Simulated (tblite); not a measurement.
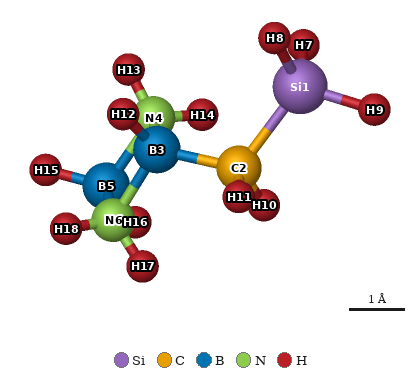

Fig. 1: The starting structure (ball-and-stick view, seen at a tilt; atoms are numbered from 1 in the order of the input). Bond lengths as drawn: B–C 1.62 Å, B–H 1.19 Å, B–N 1.59 Å, C–H 1.09 Å, C–Si 1.89 Å, H–N 1.01 Å and H–Si 1.47 Å.

CH$_{12}$B$_{2}$N$_{2}$Si: molecular dynamics

The run: molecular dynamics of CH$_{12}$B$_{2}$N$_{2}$Si. Method and program: GFN2-xTB Langevin dynamics, gas phase (tblite 0.8.0).

The input
```
{"job": {"kind": "md", "xc": "GFN2-xTB", "basis": "xTB", "temperature": 300, "steps": 2000, "every": 50}, "charge": 0, "multiplicity": 1}
Si     2.621012    -0.008996    -0.022488
C      0.958248     0.087389    -0.920512
B     -0.271750    -0.623927    -0.149279
N     -0.639936     0.129213     1.198387
B     -2.074417     0.438476     0.590202
N     -1.681679    -0.245720    -0.790313
H      2.519017     0.591675     1.320069
H      3.066480    -1.395981     0.133047
H      3.648798     0.737672    -0.760674
H      0.728372     1.141737    -1.105126
H      1.087422    -0.363170    -1.908050
H     -0.168759    -1.797119     0.007550
H     -0.635115    -0.441755     2.032643
H     -0.073096     0.947994     1.377844
H     -2.931416    -0.161644     1.150786
H     -2.275757     1.603374     0.472912
H     -1.626194     0.395159    -1.571885
H     -2.259987    -1.028060    -1.066769
```

The first line tells a small driver script what to run in tblite; the rest is the geometry in Å.

Hardware: 1 CPU thread, shared host.

Launch command:
```bash
OMP_NUM_THREADS=1 python <driver script> task.json out
```

The program's output
```
t/fs     T/K      E/eV
    0.0   254.5   -499.85083
   25.0   178.1   -499.49146
   50.0   180.0   -499.39827
   75.0   163.8   -499.39286
  100.0   234.5   -499.52357
  125.0   282.5   -499.25663
  150.0   262.3   -499.40315
  175.0   180.8   -499.39020
  200.0   212.1   -499.41874
  225.0   234.3   -499.24515
  250.0   301.0   -499.39674
  275.0   282.8   -499.29279
  300.0   303.6   -499.28781
  325.0   350.8   -499.36111
  350.0   390.9   -499.31647
  375.0   251.7   -499.04859
  400.0   326.8   -499.29025
  425.0   366.3   -499.37291
  450.0   257.0   -499.16701
  475.0   252.1   -499.18073
  500.0   236.0   -499.22177
  525.0   226.7   -499.31749
  550.0   255.4   -499.34060
  575.0   294.3   -499.27363
  600.0   257.2   -499.36157
  625.0   221.9   -499.30822
  650.0   185.3   -499.30646
  675.0   195.4   -499.32802
  700.0   280.4   -499.34253
  725.0   204.3   -499.31591
  750.0   255.0   -499.38665
  775.0   247.3   -499.38654
  800.0   234.4   -499.20903
  825.0   290.9   -499.14869
  850.0   238.6   -499.23103
  875.0   343.9   -499.35120
  900.0   295.6   -499.34456
  925.0   236.4   -499.24584
  950.0   269.9   -499.39269
  975.0   289.5   -499.39194
 1000.0   224.3   -499.27047
```

Trajectory as extended XYZ (Å, eV, eV/Å), 6 of the 41 frames kept, from step=0 to step=40
```
18
Properties=species:S:1:pos:R:3:forces:R:3 step=0 time_fs=0.0 energy=-499.85083 temperature=254.5
Si    2.6210   -0.0090   -0.0225    0.0020  -0.0027   0.0015
C     0.9582    0.0874   -0.9205    0.0073   0.0041  -0.0027
B    -0.2718   -0.6239   -0.1493   -0.0018   0.0010  -0.0051
N    -0.6399    0.1292    1.1984   -0.0049   0.0006   0.0047
B    -2.0744    0.4385    0.5902    0.0002  -0.0016  -0.0038
N    -1.6817   -0.2457   -0.7903   -0.0050   0.0062   0.0049
H     2.5190    0.5917    1.3201    0.0037   0.0033  -0.0060
H     3.0665   -1.3960    0.1330   -0.0021   0.0035   0.0028
H     3.6488    0.7377   -0.7607   -0.0037  -0.0026   0.0025
H     0.7284    1.1417   -1.1051   -0.0021  -0.0018  -0.0001
H     1.0874   -0.3632   -1.9080   -0.0031   0.0030   0.0002
H    -0.1688   -1.7971    0.0076   -0.0002  -0.0037   0.0044
H    -0.6351   -0.4418    2.0326    0.0006  -0.0058   0.0034
H    -0.0731    0.9480    1.3778   -0.0005   0.0005  -0.0038
H    -2.9314   -0.1616    1.1508    0.0029   0.0016  -0.0050
H    -2.2758    1.6034    0.4729    0.0032  -0.0053   0.0033
H    -1.6262    0.3952   -1.5719    0.0023  -0.0075  -0.0021
H    -2.2600   -1.0281   -1.0668    0.0010   0.0073   0.0007
18
Properties=species:S:1:pos:R:3:forces:R:3 step=8 time_fs=200.0 energy=-499.41874 temperature=212.1
Si    2.5837   -0.3274    0.6962   -1.1918   0.4868   0.8018
C     1.1255   -0.1864   -0.5044   -0.6714  -1.9131  -0.1220
B    -0.3533   -0.8895   -0.1119    1.4093  -0.8268   0.0879
N    -0.8944   -0.2063    1.1812   -0.9656  -0.2257   1.3713
B    -2.1863    0.3008    0.3033    0.5641  -1.8178   0.1655
N    -1.4614   -0.3162   -1.0144   -1.5142   0.2916  -0.3820
H     2.3034    0.8873    1.5436    0.3314  -0.3643   0.0195
H     2.5256   -1.5236    1.5754    0.0338   0.2358  -0.2699
H     3.9046   -0.1824    0.1507    0.4737  -0.0104  -0.3170
H     0.9214    0.8284   -0.7644    0.1035   0.7380  -0.1429
H     1.3875   -0.7160   -1.4222    0.2512   0.1969  -0.2469
H    -0.4262   -2.1542   -0.1214    0.2784   1.2881   0.2244
H    -1.1181   -0.8372    1.9861    0.2146   0.7243  -1.0045
H    -0.3211    0.5550    1.5709   -0.3390  -0.5270  -0.4147
H    -3.1933   -0.3571    0.5424    0.6599   0.5798  -0.0156
H    -2.2458    1.4419    0.3065   -0.2410   0.9228  -0.0743
H    -1.2124    0.3746   -1.7123    0.1916   0.0533   0.0958
H    -2.0800   -0.9807   -1.4885    0.4117   0.1676   0.2236
18
Properties=species:S:1:pos:R:3:forces:R:3 step=16 time_fs=400.0 energy=-499.29025 temperature=326.8
Si    3.0689   -0.9546    1.0288    0.1539  -0.3759   0.0223
C     1.8301   -0.3169   -0.2834   -0.3955   0.3967  -0.2207
B     0.2897   -0.8985   -0.1681   -0.3321  -1.4718   0.0997
N    -0.4967   -0.2250    1.0048    0.0725   0.8567   2.0486
B    -1.7071    0.1792    0.0191    0.0563  -0.3192   0.2413
N    -0.7829   -0.3355   -1.1962    0.3552   1.8756  -0.8723
H     2.8664   -0.3267    2.3650   -0.2903  -0.1780  -0.2556
H     3.1215   -2.4357    1.1108   -0.3617   0.2626   0.0616
H     4.5084   -0.7073    0.8604    0.0089   0.3229  -0.3606
H     1.7109    0.7757   -0.0894    0.3193  -0.4438  -0.3506
H     2.2383   -0.4186   -1.3248   -0.2568   0.0197   0.9516
H     0.0873   -2.1304   -0.0955    0.5684   0.9001  -0.1244
H    -0.7866   -0.7848    1.8135   -0.0900  -0.3589  -0.6614
H     0.0363    0.5027    1.5406   -0.5788  -0.2328  -1.1626
H    -2.7178   -0.4894    0.1915    0.8329   0.0142  -0.1428
H    -2.0306    1.3220    0.0312    0.4661   0.1064  -0.1515
H    -0.3979    0.4090   -1.8322   -0.4326  -0.6173   1.0051
H    -1.2862   -0.9208   -1.8316   -0.0956  -0.7573  -0.1278
18
Properties=species:S:1:pos:R:3:forces:R:3 step=24 time_fs=600.0 energy=-499.36157 temperature=257.2
Si    2.7920   -0.8579    1.0201    0.9194  -0.4806  -0.3229
C     1.7382   -0.6060   -0.5206   -0.3902  -0.5451  -0.6809
B     0.1534   -0.9742   -0.3079    0.5095  -1.4942   0.7446
N    -0.4196   -0.3502    1.0075   -0.3073   1.2572   0.9062
B    -1.5376    0.4238    0.2215   -0.2086  -1.1498  -1.6646
N    -0.8800   -0.1932   -1.1611   -0.1898   0.4077  -0.4076
H     2.4345   -1.9228    1.9564   -0.2869   0.0309   0.0148
H     4.2520   -1.1155    0.8080   -0.4108   0.0287  -0.1954
H     2.7860    0.4483    1.6076   -0.0851   0.6966   0.7060
H     1.8820    0.4265   -0.8602    0.0164  -0.1590  -0.0568
H     2.1101   -1.2750   -1.3271   -0.0769   0.5022   0.3330
H     0.0253   -2.2019   -0.2317   -0.2028   0.7493  -0.4194
H    -0.8300   -0.8492    1.7653   -0.2835  -1.1204   0.2439
H     0.2161    0.2501    1.5060    0.4538   0.4707  -0.1657
H    -2.6355   -0.1192    0.2695    0.5996   0.6449   0.4434
H    -1.4419    1.5897    0.1286   -0.1831   0.2071   0.4801
H    -0.4339    0.5248   -1.7175   -0.0069   0.0397  -0.1039
H    -1.5173   -0.6895   -1.7755    0.1332  -0.0859   0.1450
18
Properties=species:S:1:pos:R:3:forces:R:3 step=32 time_fs=800.0 energy=-499.20903 temperature=234.4
Si    2.7486   -1.0527    0.9785    0.7493   0.3803   0.4795
C     1.8476   -0.3110   -0.4803   -1.3229   0.6650   0.2062
B     0.3448   -0.9181   -0.3563    0.1910   1.4982   0.6062
N    -0.4102   -0.2499    0.9461    1.4758   0.8371  -1.1811
B    -1.6619   -0.2004    0.0313   -0.6991   0.8880   0.6701
N    -0.8033   -0.3821   -1.2486    0.0379   1.3610  -0.8387
H     3.3828   -2.3297    0.6425   -0.1435   0.0157   0.0415
H     3.7571   -0.1037    1.4203    0.4849   0.1972  -0.0154
H     1.9692   -1.1217    2.2097   -0.2976  -0.2954   0.1407
H     1.8144    0.7950   -0.5819    0.3098  -0.5185   0.3818
H     2.3536   -0.6691   -1.3370    0.4049  -0.3009  -1.1083
H     0.3298   -2.0361   -0.3794   -0.1202  -1.9353   0.2801
H    -0.3640   -0.7787    1.7693   -0.3009  -0.9050   1.1819
H     0.0504    0.6414    1.1641   -0.3907  -0.2728  -0.1803
H    -2.2651   -1.1501    0.2161   -0.8290  -1.0704   0.1862
H    -2.3451    0.7991    0.1560    0.4762  -0.1801  -0.3116
H    -0.5459    0.5692   -1.5681   -0.4318  -1.0502  -0.4889
H    -1.2151   -1.0056   -1.9437    0.4059   0.6859  -0.0500
18
Properties=species:S:1:pos:R:3:forces:R:3 step=40 time_fs=1000.0 energy=-499.27047 temperature=224.3
Si    2.9804   -1.4046    0.7977    0.2950  -0.0591   1.1232
C     1.9367   -0.0560    0.0338   -0.3183  -0.0305  -0.2995
B     0.4942   -0.5756   -0.4196   -1.6857   0.3582   1.2069
N    -0.5651   -0.5032    0.8283    0.6757  -1.4354   1.4781
B    -1.6003    0.2041   -0.0481   -1.0784  -0.1795  -0.2041
N    -0.5226    0.4561   -1.1526    0.8588   0.3170  -1.3074
H     2.1465   -2.2490    1.6767    0.0474   0.1937   0.0635
H     3.6300   -2.3063   -0.0702    0.2413  -0.8510  -1.2129
H     4.2234   -1.0257    1.5196   -0.4157   0.4138   0.1912
H     1.8957    0.7983    0.6882   -0.2210   0.3345   0.4983
H     2.3969    0.3369   -0.8446    0.7527   0.1527  -0.7765
H     0.3590   -1.6436   -0.8871    0.3075  -0.1309  -0.2862
H    -0.7941   -1.3680    1.3473    0.0020   0.2703  -0.8133
H    -0.3167    0.1010    1.5920    0.5826   0.4500   0.1112
H    -2.4481   -0.6110   -0.4135    0.3551   0.7983   0.1338
H    -1.9596    1.2254    0.4864   -0.2467  -0.2821  -0.3511
H    -0.1868    1.4428   -1.2068   -0.4107  -1.1670  -0.2398
H    -0.7761    0.0756   -2.0820    0.2584   0.8467   0.6846
```

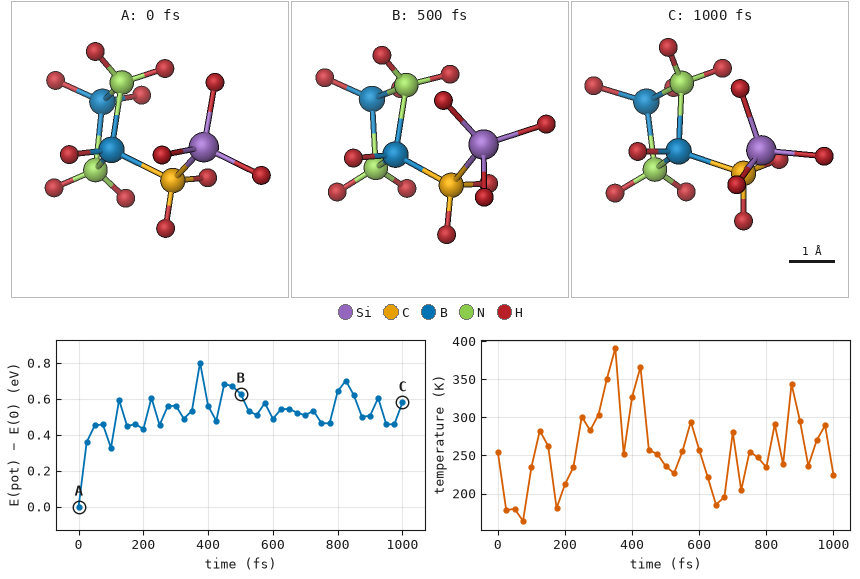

Fig. 2: Frames of the molecular dynamics (ball-and-stick, seen at a tilt) above the curves, on which the letters mark them. The trajectory kept here has 41 frames over 1000 fs. The temperature starts at 254 K, ranges from 164 to 391 K and averages 252 K over the second half. The potential energy ends 0.580 eV above its first value. After an unweighted best fit of the last frame on the first, the root-mean-square displacement is 0.40 Å, and H7 has moved furthest (0.80 Å).

Key numbers

- outcome: finished
- mean temperature over the second half: 252 K
- trajectory: 41 frames kept, 1000 fs
- wall time: 35 s
- peak memory: 0.18 GiB

Hardware used: one thread of Intel Xeon at 2.5 GHz. The machine was shared with other jobs.
